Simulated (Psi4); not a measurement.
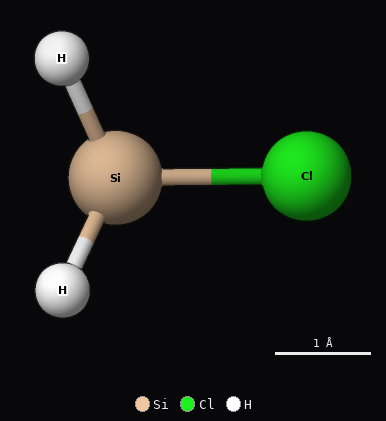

The structure (ball-and-stick view, seen at a tilt). Bond lengths as drawn: Cl–Si 2.02 Å and H–Si 1.45 Å.

**Property calculation of SiH₂Cl**

The run: property calculation of SiH₂Cl, multiplicity 2. Method and program: VV10/2ZaPa-NR, UKS, sfX2C (Psi4 1.11).

The geometry comes from this level: GFN2-xTB.

## What the program printed
```
Relativistic analytic gradients are not implemented yet, re-routing to finite differences.

   => Loading Basis Set <=

    Name: 2ZAPA-NR
    Role: ORBITAL
    Keyword: BASIS

         ---------------------------------------------------------
                                   SCF
                              UKS Reference
                        1 Threads,   1525 MiB Core
         ---------------------------------------------------------

  ==> Geometry <==

    Molecular point group: c1
    Full point group: C1

    Geometry (in Angstrom), charge = 0, multiplicity = 2:

       Center              X                  Y                   Z               Mass
    ------------   -----------------  -----------------  -----------------  -----------------
         SI          -1.001102643475     0.170180724397    -0.347068250065    27.976926534650
         CL           0.880167356525    -0.127129275603     0.332431749935    34.968852682000
         H           -1.782522643475    -1.045799275603    -0.215348250065     1.007825032230
         H           -0.966632643475     0.732680724397    -1.684638250065     1.007825032230

  Running in c1 symmetry.

  Rotational constants: A =      4.60223  B =      0.24285  C =      0.23483 [cm^-1]
  Rotational constants: A = 137971.49423  B =   7280.47157  C =   7039.97019 [MHz]
  Nuclear repulsion =   78.978688451799243

  Charge       = 0
  Multiplicity = 2
  Electrons    = 33
  Nalpha       = 17
  Nbeta        = 16

  ==> Algorithm <==

  SCF Algorithm Type is DF.
  DIIS enabled.
  MOM disabled.
  Fractional occupation disabled.
  Guess Type is SAD.
  Energy threshold   = 1.00e-06
  Density threshold  = 1.00e-06
  Integral threshold = 1.00e-12

  ==> Primary Basis <==

  Basis Set: 2ZAPA-NR
    Blend: 2ZAPA-NR
    Number of shells: 30
    Number of basis functions: 66
    Number of Cartesian functions: 70
    Spherical Harmonics?: true
    Max angular momentum: 2

  ==> DFT Potential <==

   => LibXC <=

    Version 7.1.2

   => Composite Functional: VV10 <=

    VV10 GGA Exchange-Correlation Functional

    Deriv               =              1
    GGA                 =           TRUE
    Meta                =          FALSE

    Exchange Hybrid     =          FALSE
    MP2 Hybrid          =          FALSE

   => Exchange Functionals <=

   => Correlation Functionals <=

    1.0000   Perdew, Burke & Ernzerhof

   => LibXC Density Thresholds  <==

    XC_GGA_XC_VV10:  1.00E-15

   => VV10 Non-Local Parameters <=

    VV10 B              =     5.9000E+00
    VV10 C              =     9.3000E-03

   => Molecular Quadrature <=

    Radial Scheme          =       TREUTLER
    Pruning Scheme         =           NONE
    Nuclear Scheme         =       TREUTLER

    Blocking Scheme        =         OCTREE
    BS radius alpha        =              1
    Pruning alpha          =              1
    Radial Points          =             75
    Spherical Points       =            302
    Total Points           =          88415
    Total Blocks           =            726
    Max Points             =            256
    Max Functions          =             66
    Weights Tolerance      =       1.00E-15

   => Loading Basis Set <=

    Name: (2ZAPA-NR AUX)
    Role: JKFIT
    Keyword: DF_BASIS_SCF

   => Loading Basis Set <=

    Name: (2ZAPA-NR AUX)
    Role: DECON
    Keyword: BASIS_RELATIVISTIC

  ==> Integral Setup <==

  DFHelper Memory: AOs need 0.014 GiB; user supplied 0.974 GiB.
  SCF_SUBTYPE=INCORE selected. In-core MEM_DF algorithm will be used.
  Using in-core AOs.

  ==> MemDFJK: Density-Fitted J/K Matrices <==

    J tasked:                   Yes
    K tasked:                    No
    wK tasked:                   No
    Memory [MiB]:               997
    Algorithm:                 Core
    Schwarz Cutoff:           1E-12
    Mask sparsity (%):       0.2755
    Fitting Condition:        1E-10

   => Auxiliary Basis Set <=

  Basis Set: (2ZAPA-NR AUX)
    Blend: AUG-CC-PVTZ-JKFIT
    Number of shells: 112
    Number of basis functions: 384
    Number of Cartesian functions: 470
    Spherical Harmonics?: true
    Max angular momentum: 4

  Cached 100.0% of DFT collocation blocks in 0.143 [GiB].

 OEINTS: Using relativistic (X2C) overlap, kinetic, and potential integrals.
         ------------------------------------------------------------
         Spin-Free X2C Integrals at the One-Electron Level (SFX2C-1e)
         ------------------------------------------------------------

  ==> X2C Options <==

    Computational Basis: 2ZAPA-NR
    X2C Basis: (2ZAPA-NR AUX)
    The X2C Hamiltonian will be computed in the X2C Basis

    Comparing only 66 out of 126 elements of H_Dirac

    The 1-norm of |H_X2C - H_Dirac| is: 114.251816433781

    WARNING: The X2C and Dirac Hamiltonians have substatially different eigenvalues!
             This is probably caused by the recontraction of the basis set.

  Minimum eigenvalue in the overlap matrix is 2.4838812655E-03.
  Reciprocal condition number of the overlap matrix is 3.6254736782E-04.
    Using symmetric orthogonalization.

  ==> Pre-Iterations <==

  SCF Guess: Superposition of Atomic Densities via on-the-fly atomic UHF (no occupation information).

   -------------------------
    Irrep   Nso     Nmo
   -------------------------
     A         66      66
   -------------------------
    Total      66      66
   -------------------------

  ==> Iterations <==

                           Total Energy        Delta E     RMS |[F,P]|

   @DF-UKS iter SAD:  -753.01418887810303   -7.53014e+02   0.00000e+00
   @DF-UKS iter   1:  -753.12962846090682   -1.15440e-01   4.89916e-03 ADIIS/DIIS
   @DF-UKS iter   2:  -753.14417424794215   -1.45458e-02   4.80438e-03 ADIIS/DIIS
   @DF-UKS iter   3:  -753.20574497414964   -6.15707e-02   8.98788e-04 ADIIS/DIIS
   @DF-UKS iter   4:  -753.20744647254594   -1.70150e-03   2.43792e-04 ADIIS/DIIS
   @DF-UKS iter   5:  -753.20758908966366   -1.42617e-04   7.81727e-05 DIIS
   @DF-UKS iter   6:  -753.20760829127039   -1.92016e-05   1.21065e-05 DIIS
   @DF-UKS iter   7:  -753.20760871218113   -4.20911e-07   3.26432e-06 DIIS
   @DF-UKS iter   8:  -753.20760873608606   -2.39049e-08   9.76289e-07 DIIS
  Energy and wave function converged.

  ==> Post-Iterations <==

   Electrons on quadrature grid:
      Nalpha   =   16.9999987660 ; deviation = -1.234e-06
      Nbeta    =   15.9999991672 ; deviation = -8.328e-07
      Ntotal   =   32.9999979332 ; deviation = -2.067e-06

   @Spin Contamination Metric:   1.548904884E-03
   @S^2 Expected:                7.500000000E-01
   @S^2 Observed:                7.515489049E-01
   @S   Expected:                5.000000000E-01
   @S   Observed:                5.000000000E-01

    Orbital Energies [Eh]
    ---------------------

    Alpha Occupied:

       1A   -101.221032     2A    -65.767962     3A     -9.261641
       4A     -7.024446     5A     -7.018751     6A     -7.017531
       7A     -5.129408     8A     -3.518259     9A     -3.516133
      10A     -3.512463    11A     -0.778469    12A     -0.499631
      13A     -0.368227    14A     -0.358455    15A     -0.321106
      16A     -0.292011    17A     -0.190412

    Alpha Virtual:

      18A     -0.044212    19A     -0.017050    20A      0.011844
      21A      0.020099    22A      0.022437    23A      0.026869
      24A      0.048993    25A      0.067136    26A      0.078928
      27A      0.085642    28A      0.100238    29A      0.111182
      30A      0.159663    31A      0.243416    32A      0.246198
      33A      0.293518    34A      0.325356    35A      0.326368
      36A      0.361653    37A      0.450979    38A      0.454927
      39A      0.553122    40A      0.557470    41A      0.625327
      42A      0.629620    43A      0.658108    44A      0.667591
      45A      0.769115    46A      0.771956    47A      0.817007
      48A      0.899990    49A      0.914561    50A      1.268625
      51A      1.402669    52A      1.514180    53A      1.545272
      54A      1.649580    55A      1.923283    56A      2.045000
      57A      2.286364    58A      2.298774    59A      2.325503
      60A      2.449388    61A      2.454263    62A      4.392001
      63A      4.393313    64A      4.444059    65A      4.458749
      66A      4.617060

    Beta Occupied:

       1A   -101.220450     2A    -65.765593     3A     -9.261054
       4A     -7.023872     5A     -7.017374     6A     -7.017228
       7A     -5.125720     8A     -3.514681     9A     -3.510273
      10A     -3.509476    11A     -0.775215    12A     -0.485993
      13A     -0.362868    14A     -0.352997    15A     -0.312079
      16A     -0.289387

    Beta Virtual:

      17A     -0.130556    18A     -0.032257    19A     -0.008908
      20A      0.025732    21A      0.031082    22A      0.031631
      23A      0.042784    24A      0.056423    25A      0.075999
      26A      0.084784    27A      0.094998    28A      0.106341
      29A      0.116273    30A      0.165376    31A      0.265418
      32A      0.269467    33A      0.301630    34A      0.336512
      35A      0.363293    36A      0.390725    37A      0.469928
      38A      0.470276    39A      0.557561    40A      0.563142
      41A      0.631868    42A      0.636300    43A      0.668029
      44A      0.687533    45A      0.773498    46A      0.776152
      47A      0.825232    48A      0.910101    49A      0.919673
      50A      1.273850    51A      1.411842    52A      1.522865
      53A      1.554390    54A      1.656798    55A      1.935005
      56A      2.056615    57A      2.296452    58A      2.307921
      59A      2.338106    60A      2.453784    61A      2.457969
      62A      4.392537    63A      4.393850    64A      4.445395
      65A      4.458885    66A      4.617808

    Final Occupation by Irrep:
              A
    DOCC [    16 ]
    SOCC [     1 ]
    NA   [    17 ]
    NB   [    16 ]

  @DF-UKS Final Energy:  -753.20760873608606

   => Energetics <=

    Nuclear Repulsion Energy =             78.9786884517992434
    One-Electron Energy =               -1196.7657753278188011
    Two-Electron Energy =                 415.0618186186711682
    DFT Exchange-Correlation Energy =     -50.6228719612957718
    Empirical Dispersion Energy =           0.0000000000000000
    VV10 Nonlocal Energy =                  0.1405314825582480
    Total Energy =                       -753.2076087360860583

  UHF NO Occupations:
  HONO-2 :   15  A 1.9998974
  HONO-1 :   16  A 1.9994670
  HONO-0 :   17  A 1.0000000
  LUNO+0 :   18  A 0.0005330
  LUNO+1 :   19  A 0.0001026
  LUNO+2 :   20  A 0.0000950
  LUNO+3 :   21  A 0.0000346

Computation Completed

Properties will be evaluated at   0.000000,   0.000000,   0.000000 [a0]

Properties computed using the SCF density matrix

 Multipole Moments:

 ------------------------------------------------------------------------------------
     Multipole            Electronic (a.u.)      Nuclear  (a.u.)        Total (a.u.)
 ------------------------------------------------------------------------------------

 L = 1.  Multiply by 2.5417464519 to convert [e a0] to [Debye]
 Dipole X            :          3.0355408           -3.4048088           -0.3692680
 Dipole Y            :          0.1745732           -0.1734506            0.0011226
 Dipole Z            :          1.8914509           -2.0930649           -0.2016141
 Magnitude           :                                                    0.4207236

 ------------------------------------------------------------------------------------

	total time  =         13 seconds =       0.22 minutes

Properties will be evaluated at   0.000000,   0.000000,   0.000000 [a0]

Properties computed using the VV10 density matrix

 Electrostatic potentials at the nuclear coordinates:
 ---------------------------------------------
   Center     Electrostatic Potential (a.u.)
 ---------------------------------------------
    1 SI           -49.230721762197
    2 CL           -64.435722520818
    3  H            -1.084158816659
    4  H            -1.084304978993
 ---------------------------------------------

 Multipole Moments:

 ------------------------------------------------------------------------------------
     Multipole            Electronic (a.u.)      Nuclear  (a.u.)        Total (a.u.)
 ------------------------------------------------------------------------------------

 L = 1.  Multiply by 2.5417464519 to convert [e a0] to [Debye]
 Dipole X            :          3.0355408           -3.4048088           -0.3692680
 Dipole Y            :          0.1745732           -0.1734506            0.0011226
 Dipole Z            :          1.8914509           -2.0930649           -0.2016141
 Magnitude           :                                                    0.4207236

 ------------------------------------------------------------------------------------
  Lowdin Charges: (a.u.)
   Center  Symbol    Alpha    Beta     Spin     Total
       1    SI     7.27866  6.42673  0.85193  0.29461
       2    CL     8.62806  8.53145  0.09661 -0.15951
       3     H     0.54666  0.52089  0.02577 -0.06755
       4     H     0.54662  0.52093  0.02569 -0.06754

  Total alpha = 17.00000, Total beta = 16.00000, Total charge =  0.00000
  ==> Computing MBIS Charges <==

  Electron Count from Grid (Expected Number): 33.00000 (33.00000)
  Difference: -0.00000

  MBIS Charges: (a.u.)
   Center  Symbol  Z      Pop.       Charge
      1      SI   14   13.511325    0.488675
      2      CL   17   17.253719   -0.253719
      3       H    1    1.117417   -0.117417
      4       H    1    1.117537   -0.117537

  MBIS Dipoles: [e a0]
   Center  Symbol  Z        X           Y           Z
      1      SI   14    0.134524   -0.184292   -0.148041
      2      CL   17    0.290011   -0.054287    0.094213
      3       H    1   -0.062875   -0.097966    0.016296
      4       H    1    0.005339    0.050247   -0.106156

  MBIS Quadrupoles: [e a0^2]
   Center  Symbol  Z      XX        XY        XZ        YY        YZ        ZZ
      1      SI   14   -8.6528    0.1700    0.1829   -8.8909   -0.2463   -8.8064
      2      CL   17   -9.6933    0.0310    0.0415   -9.7249   -0.0111   -9.6926
      3       H    1   -0.7765    0.0041    0.0107   -0.7989   -0.0224   -0.7943
      4       H    1   -0.7725    0.0091    0.0087   -0.7969   -0.0194   -0.8007

  MBIS Octupoles: [e a0^3]
   Center  Symbol  Z      XXX       XXY       XXZ       XYY       XYZ       XZZ       YYY       YYZ       YZZ       ZZZ
      1      SI   14   -0.5987   -0.1033   -1.2244    1.0690    0.4223    0.3473   -1.0473   -0.5555   -0.8837   -0.2236
      2      CL   17    1.9466   -0.3272    0.4482    0.3387   -0.0065    0.4060   -0.1735    0.0522   -0.0650    0.2994
      3       H    1   -0.1018   -0.0348    0.0043   -0.0046    0.0044   -0.0342   -0.1348   -0.0047   -0.0594    0.0473
      4       H    1   -0.0021    0.0294   -0.0617    0.0134    0.0081    0.0100    0.0932   -0.0524   -0.0007   -0.1291

  MBIS Radial Moments:
   Center  Symbol  Z      [a0^2]      [a0^3]      [a0^4]
      1      SI   14   26.350140   79.945367   303.785923
      2      CL   17   29.110756   70.134554   205.576333
      3       H    1    2.369707    4.870317   12.011731
      4       H    1    2.370155    4.871478   12.015224

  MBIS Valence Widths: [a0]
   Center  Symbol  Z     Width
      1      SI   14    0.689810
      2      CL   17    0.527387
      3       H    1    0.425877
      4       H    1    0.425893

  MBIS Valence Charges: (a.u.)
   Center  Symbol  Z     Charge
      1      SI   14   -4.325183
      2      CL   17   -8.649156
      3       H    1   -1.117417
      4       H    1   -1.117537
  Natural Orbital Occupations:

  Alpha Occupations:
  HONO-2 :   15  A    1.000
  HONO-1 :   16  A    1.000
  HONO-0 :   17  A    1.000
  LUNO+0 :   18  A    0.000
  LUNO+1 :   19  A    0.000
  LUNO+2 :   20  A    0.000
  LUNO+3 :   21  A    0.000

  Beta Occupations:
  HONO-2 :   14  A    1.000
  HONO-1 :   15  A    1.000
  HONO-0 :   16  A    1.000
  LUNO+0 :   17  A    0.000
  LUNO+1 :   18  A    0.000
  LUNO+2 :   19  A    0.000
  LUNO+3 :   20  A    0.000

  Total Occupations:
  HONO-2 :   14  A    2.000
  HONO-1 :   15  A    2.000
  HONO-0 :   16  A    2.000
  LUNO+0 :   17  A    1.000
  LUNO+1 :   18  A    0.000
  LUNO+2 :   19  A    0.000
  LUNO+3 :   20  A    0.000
```

## Standard output
```
E = -753.207608736
```

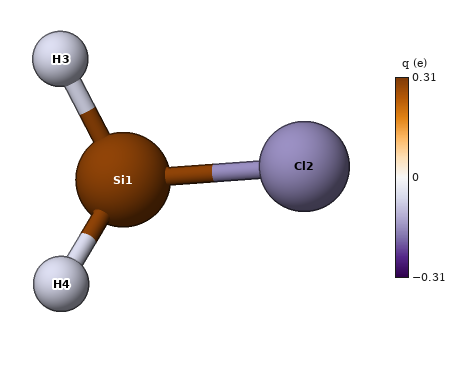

Löwdin charges, as the colour of each atom (ball-and-stick view, seen at an oblique angle; atoms are numbered from 1 in the order of the input). By element: Si +0.29, Cl −0.16 and H −0.07 e.

The run was set up as follows.

## Input (job.py)
```python
import psi4

psi4.set_memory('1600 MB')
psi4.set_num_threads(1)
psi4.core.set_output_file('run.log', False)

with open('clh2si.xyz') as f:
    atoms = ''.join(f.readlines()[2:])
mol = psi4.geometry('0 2\n' + atoms + 'symmetry c1')

psi4.set_options(dict(basis='2ZaPa-NR', reference='uks', scf_type='df', relativistic='x2c'))

e_tot, wfn = psi4.energy("VV10", molecule=mol, return_wfn=True)
psi4.oeprop(wfn, "ESP_AT_NUCLEI", "MBIS_CHARGES", "DIPOLE", "NO_OCCUPATIONS", "LOWDIN_CHARGES", title="VV10")
print('E =', round(e_tot, 9))
```

## File clh2si.xyz
```
4
ClH2Si
Si    -0.283580     0.237700     0.131590
Cl     1.597690    -0.059610     0.811090
H     -1.065000    -0.978280     0.263310
H     -0.249110     0.800200    -1.205980
```

Launched with:
```bash
python job.py
```

## Summary

- outcome: converged
- total energy: −753.207609 hartree
- basis functions: 66
- ⟨S²⟩: 0.752
- dipole moment: 1.07 D
- hardware: 1 thread of AMD EPYC (Zen 5), 16 GiB of memory available, shared host
- wall time: 14 s
- peak memory: 0.37 GiB
